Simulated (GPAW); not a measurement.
# Screening of a field by Hf2CS2 MXene monolayer, part 2 of 2

How does Hf2CS2 MXene monolayer screen a perpendicular field?

GPAW 26.7.0; GPAW, PAW setups; layer in a repeated cell with vacuum, relaxation of atoms and in-plane cell (the session's first sound run).

So far. Step 5 (In a field): The dipole is now -0.0428 e Å, against -4.9e-4 in the run without a field.

**8. Field on**

Level of this step: GPAW, PAW setups; slab in vacuum (GPAW).

Contents of run.py:

```python
import json
import numpy as np
from ase import Atoms
from gpaw import GPAW, PW
from gpaw.external import ConstantElectricField

slab = Atoms(
    ['S', 'Hf', 'C', 'Hf', 'S'],
    positions=[
        [0.00000, 1.98705, 8.00000],
        [1.72084, 0.99352, 9.55482],
        [-0.00000, -0.00000, 10.87979],
        [0.00000, 1.98705, 12.20476],
        [1.72084, 0.99352, 13.75958]],
    cell=[[3.44167, -0.0, 0.0], [-1.72084, 2.98058, 0.0], [0.0, 0.0, 21.7596]],
    pbc=[True, True, False])

slab.calc = GPAW(mode=PW(500), xc='PBE', kpts={'size': (12, 12, 1), 'gamma': True},
                 occupations={'name': 'fermi-dirac', 'width': 0.05}, nbands='160%',
                 convergence={'density': 1e-05}, maxiter=200,
                 poissonsolver={'dipolelayer': 'xy'},
                 external=ConstantElectricField(0.1, [0, 0, 1]),
                 symmetry={'tolerance': 1e-3}, txt='slab.txt')
result = {}
energy = slab.get_potential_energy()
fermi = slab.calc.get_fermi_level()
v = slab.calc.get_electrostatic_potential().mean((0, 1)) - fermi
n = slab.calc.get_pseudo_density().mean((0, 1))
L = slab.cell[2, 2]
z = np.arange(len(v)) * L / len(v)
low, high = slab.positions[:, 2].min(), slab.positions[:, 2].max()
below, above = np.interp([low - 5.8, high + 5.8], z, v)
slopes = [np.interp(x, z, np.gradient(v, z)) for x in (low - 5.8, high + 5.8)]
eps = np.array([[slab.calc.get_eigenvalues(k, s) for k in range(len(slab.calc.get_ibz_k_points()))]
                for s in range(slab.calc.get_number_of_spins())]) - fermi
top, bottom = eps[eps < 0].max(), eps[eps > 0].min()
dipole = slab.get_dipole_moment()[2]
print(f'energy {energy:.4f} eV, Fermi level {fermi:.4f} eV, dipole {dipole:.5f} e A')
print(f'potential 5.8 A off the faces, from the Fermi level: lower {below:.4f} eV, upper {above:.4f} eV')
print(f'slope of the potential there: lower {slopes[0]:.5f}, upper {slopes[1]:.5f} eV/A')
print(f'nearest levels on the mesh: {top:.4f} and {bottom:.4f} eV')
print('magnetic moment', round(slab.get_magnetic_moment(), 3))
result.update(energy=energy, fermi=fermi, dipole=dipole, below=below, above=above, slopes=slopes, edges=[top, bottom],
              z=z.tolist(), v=v.tolist(), n=n.tolist(), positions=slab.positions.tolist(),
              forces=slab.get_forces(apply_constraint=False).tolist(), moments=slab.get_magnetic_moments().tolist())
json.dump(result, open('result.json', 'w'))
```

On the command line:

```bash
$ OMP_NUM_THREADS=1 OPENBLAS_NUM_THREADS=1 python run.py
```

The log of the run:

```text
energy -38.5489 eV, Fermi level -0.8207 eV, dipole 0.04280 e A
potential 5.8 A off the faces, from the Fermi level: lower 6.5884 eV, upper 5.8333 eV
slope of the potential there: lower 0.00019, upper 0.00015 eV/A
nearest levels on the mesh: -0.0637 and 0.1281 eV
magnetic moment 0.0
```

Elapsed: 6.5 min, on 1 thread of Arm Neoverse V1, shared host; peak memory 0.6 GiB.

The dipole is now 0.0428 e Å, against -4.9e-4 in the run without a field.

**9. Field on**

Edit run.py of step 8 so:

```diff
@@ -21,3 +21,3 @@
                  poissonsolver={'dipolelayer': 'xy'},
-                 external=ConstantElectricField(0.1, [0, 0, 1]),
+                 external=ConstantElectricField(0.2, [0, 0, 1]),
                  symmetry={'tolerance': 1e-3}, txt='slab.txt')
```

The log of the run:

```text
energy -38.5553 eV, Fermi level -0.8214 eV, dipole 0.08562 e A
potential 5.8 A off the faces, from the Fermi level: lower 6.9672 eV, upper 5.4570 eV
slope of the potential there: lower 0.00036, upper 0.00033 eV/A
nearest levels on the mesh: -0.0636 and 0.1280 eV
magnetic moment 0.0
```

Wall time 6.5 min (1 thread); peak memory 0.6 GiB.

The electrostatic potential energy of an electron (without an applied field's), less the Fermi level, planar mean oscillates, so the rows of the table below give means over windows of 1.72 Å about each position, cut where the curve ends. Its maxima inside the range that stand out by 2 % of the span (Å: eV): 1.1: 6.97, 8.7: -4.75, 10.4: -5.11, 11.3: -5.28, 13.1: -5.58. Its minima: 8.0: -14.3, 9.5: -18.7, 10.9: -8.98, 12.2: -19.2, 13.8: -15.4.

Electrostatic potential energy of an electron (without an applied field's), less the Fermi level, planar mean against z; means over each step:

| z (Å) | electrostatic potential energy of an electron (without an applied field's), less the Fermi level, planar mean (eV) |
| --- | --- |
| 0.86 | 6.88 |
| 2.58 | 6.97 |
| 4.30 | 6.97 |
| 6.02 | 6.73 |
| 7.74 | -4.75 |
| 9.46 | -11.6 |
| 11.18 | -8.28 |
| 12.90 | -11.9 |
| 14.62 | -0.520 |
| 16.34 | 5.43 |
| 18.06 | 5.46 |
| 19.78 | 5.46 |
| 21.50 | 5.54 |

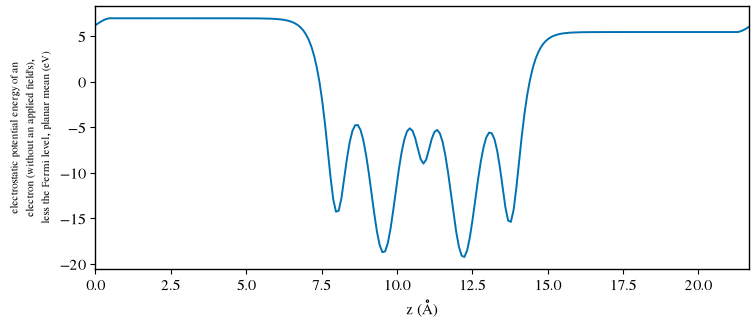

Electrostatic potential energy of an electron (without an applied field's), less the Fermi level, planar mean, plotted against z.

The dipole is now 0.0856 e Å, against -4.9e-4 in the run without a field.

**10. In a field**

Edit run.py of step 9 so:

```diff
@@ -21,3 +21,3 @@
                  poissonsolver={'dipolelayer': 'xy'},
-                 external=ConstantElectricField(0.2, [0, 0, 1]),
+                 external=ConstantElectricField(0.3, [0, 0, 1]),
                  symmetry={'tolerance': 1e-3}, txt='slab.txt')
```

The log of the run:

```text
energy -38.5660 eV, Fermi level -0.8224 eV, dipole 0.12844 e A
potential 5.8 A off the faces, from the Fermi level: lower 7.3469 eV, upper 5.0813 eV
slope of the potential there: lower 0.00054, upper 0.00050 eV/A
nearest levels on the mesh: -0.0636 and 0.1278 eV
magnetic moment 0.0
```

Run time: 6.8 min. Hardware: 1 thread; peak memory 0.6 GiB.

The dipole is now 0.128 e Å, against -4.9e-4 in the run without a field.

**11. The series**

The members are put on one axis.

This step: induced dipole against applied field (GPAW 26.7.0).

Table of dipole along the normal by field:

| field (V/Å) | dipole along the normal (e·Å) |
| --- | --- |
| -0.200 | -0.0856 |
| -0.100 | -0.0428 |
| -0.050 | -0.0214 |
| 0.000 | -4.9e-4 |
| 0.050 | 0.0214 |
| 0.100 | 0.0428 |
| 0.200 | 0.0856 |
| 0.300 | 0.128 |

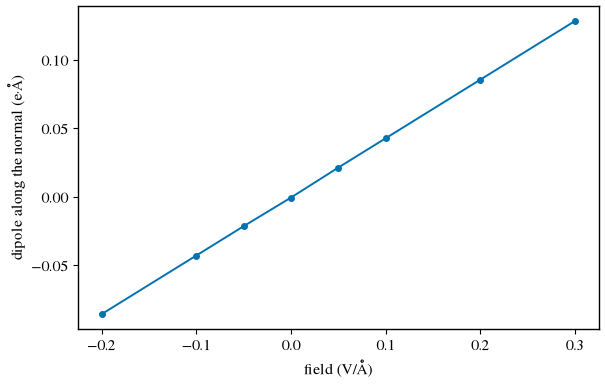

Dipole along the normal, plotted against field.

**12. A changed run**

One more run, with changed settings.

This step: GPAW, PAW setups; slab in vacuum (GPAW 26.7.0).

Edit run.py of step 10 so:

```diff
@@ -19,5 +19,5 @@
                  occupations={'name': 'fermi-dirac', 'width': 0.05}, nbands='160%',
-                 convergence={'density': 1e-05}, maxiter=200,
+                 convergence={'density': 1e-05}, maxiter=50,
                  poissonsolver={'dipolelayer': 'xy'},
-                 external=ConstantElectricField(0.3, [0, 0, 1]),
+                 external=ConstantElectricField(1.5, [0, 0, 1]),
                  symmetry={'tolerance': 1e-3}, txt='slab.txt')
```

The log of the run:

```text
energy -39.0428 eV, Fermi level -1.3554 eV, dipole 0.77151 e A
potential 5.8 A off the faces, from the Fermi level: lower 13.9907 eV, upper 0.6719 eV
slope of the potential there: lower -0.31442, upper 0.01110 eV/A
nearest levels on the mesh: -0.0228 and 0.0775 eV
magnetic moment 0.0
```

Wall time 8.8 min (1 thread); peak memory 0.6 GiB.

The run finished. A setting was moved off its sound value on purpose, so it serves as a test and not as the result.

The fault put into the input: a field far too strong (field = 1.5).

The two runs compared:

| quantity | this run | sound run | difference |
| --- | --- | --- | --- |
| dipole along the normal (e·Å) | 0.77151 | -4.925e-4 | 0.772 |

One result that differs is the dipole along the normal, 0.772 e·Å against -4.9e-4 e·Å.

**13. Summary of results**

* work function, upper and lower face: 6.213 and 6.208 eV
* dipole along the normal: -4.9e-4 e Å, near the numerical noise
* induced dipole per field: 0.428 e Å per V/Å
* out-of-plane polarisability per area, α/(ε0 A): 7.55 Å

The field induces 0.428 e Å per V/Å, a polarisable thickness α/(ε0 A) of 7.55 Å beside 5.76 Å between the outermost nuclei. A perfect conductor would give the distance between its two image planes; a dielectric of thickness t gives t(1 - 1/ε). The induced dipole is linear in the field over this range. The starting lattice was a guess from atomic radii; the relaxation moved it by 5 %. The small printed dipole stands for a step of 8.7 meV from the lower to the upper face, and the probes find 5.5 meV; values this small are near the numerical noise of both. The layer's cell and atoms come from the relaxation; spin-orbit coupling and temperature are left out.

[Logs are printed without paths, hosts, clocks, repeated set-up lines and the standing remarks that a program may print on its own settings, such as how far it seeks lower states.]

[Hosts, paths, dates, database ids (printed as entryN), source tags and the programs' standing remarks are cut or masked in the printed files.]
